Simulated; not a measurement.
C₂H₄F₂ (SMILES CC(F)F)

Input

```
crystal:
  periodic: [false, false, false]
  atoms:
    - symbol: C
      position_ang: [0.025745, -0.460928, 0.150442]
    - symbol: C
      position_ang: [-0.470325, 0.849167, 0.671184]
    - symbol: F
      position_ang: [-0.829957, 0.727484, 1.981423]
    - symbol: F
      position_ang: [-1.583456, 1.236095, -0.015905]
    - symbol: H
      position_ang: [0.295108, -0.368348, -0.906162]
    - symbol: H
      position_ang: [0.904407, -0.782920, 0.717724]
    - symbol: H
      position_ang: [-0.764556, -1.211543, 0.255330]
    - symbol: H
      position_ang: [0.256333, 1.669224, 0.605874]
basis:
  gaussian:
    orbitals: def2-TZVPD
hamiltonian:
  xc: pbe0
output:
  forces: true
  orbitals: {seedname: orbitals}
```

Launched as:

```sh
dft run input.yaml --threads 1 --pin off --max-ram 2610MiB --events-out events.jsonl --progress --plain --runs-dir runs
```

Geometry: PBE0-D3(BJ)/pcseg-1.

Method: isolated molecule in a Gaussian basis; Kohn-Sham density functional theory, functional PBE0.

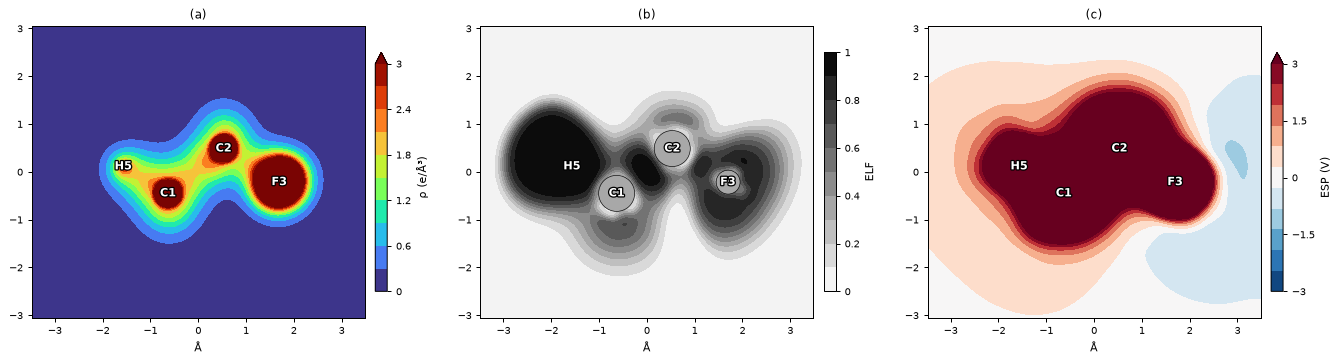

Figure 1. (a) total electron density; (b) ELF; (c) electrostatic potential on the plane of atoms C2, C1 and H5. Grey discs cover the atomic cores in the ELF map.

Question: Read the bonding off the picture.

Answer: The plane passes through C, F and H nuclei. C–F (1.36 Å): ρ at the midpoint is about 2.2 e/Å³, with its minimum of 1.8 e/Å³ about 0.5 Å from C; the ELF peaks at about 0.80 between the atoms; a shared but strongly polarised pair. C–C (1.49 Å): ρ is about 1.9 e/Å³ halfway; the ELF peaks at about 0.95 between the atoms (a shared electron pair). C–H (1.09 Å): ρ is about 2 e/Å³ halfway; the ELF climbs to about 1 towards the hydrogen, as it does in any bond to H; an ordinary covalent bond to hydrogen. The ELF also peaks beside F3, away from the bonds: lone-pair regions. In this plane, outside the dense part of the molecule, the potential is most negative (−0.9 V) near F3.

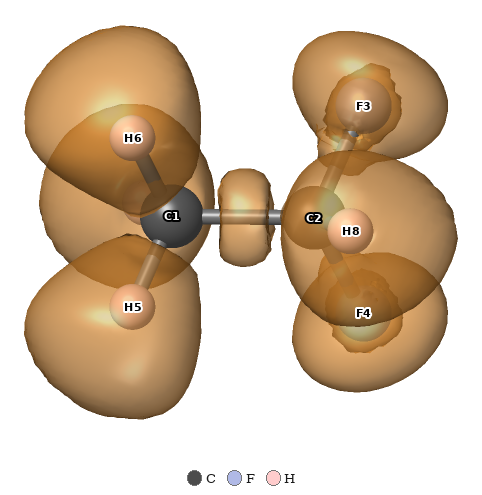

Figure 2. Isosurface of the electron localisation function at 0.75 (orange), seen across its widest extent. Only the valence region is drawn (cores and ρ < 0.01 e/Å³ removed).

Question: Where are the electrons localised?

Answer: At this value the surface marks out one region between bonded C–C atoms (shared pairs), four regions around hydrogen nuclei and two regions on F in which the atom's valence shell and bonds are merged.

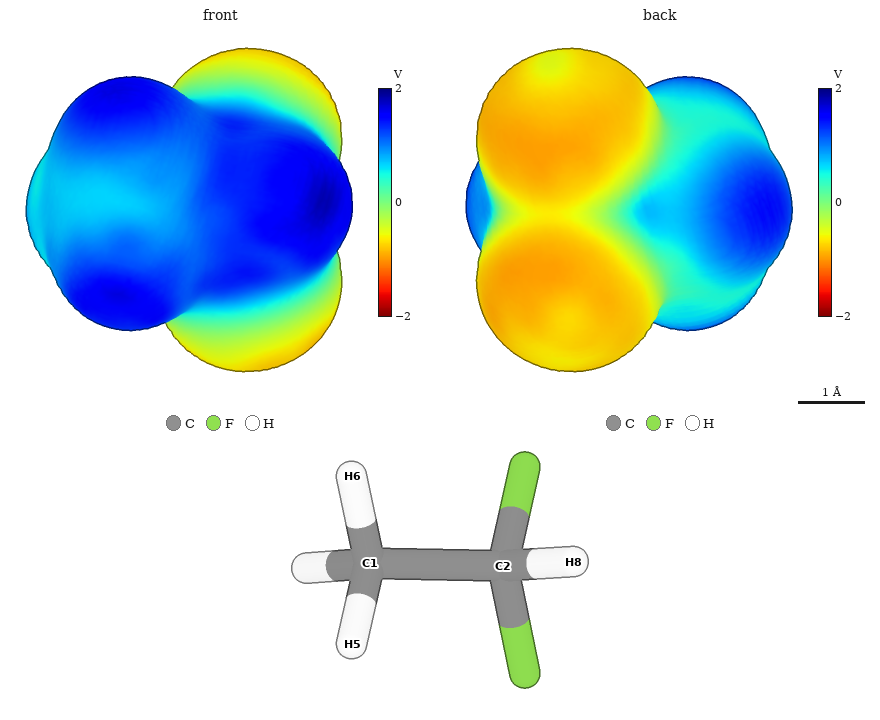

Figure 3. The molecular electrostatic potential painted on the density surface at 0.004 e/bohr³, seen from the front and from behind; red is negative and blue positive. The bare structure is drawn below in the same view.

Question: Where is the surface potential most negative and most positive?

Answer: The most negative region (about −1.0 V) lies over F3 and F4, the most positive (about +1.8 V) over H8.

Question: What dipole moment does the calculation give?

Answer: Its dipole moment is 2.25 D.

Time and hardware: the run behind this (8 atoms in its input) took 15 s on one thread of AMD EPYC (Zen 3). The host was shared, so the time is rough. The program was a development build.
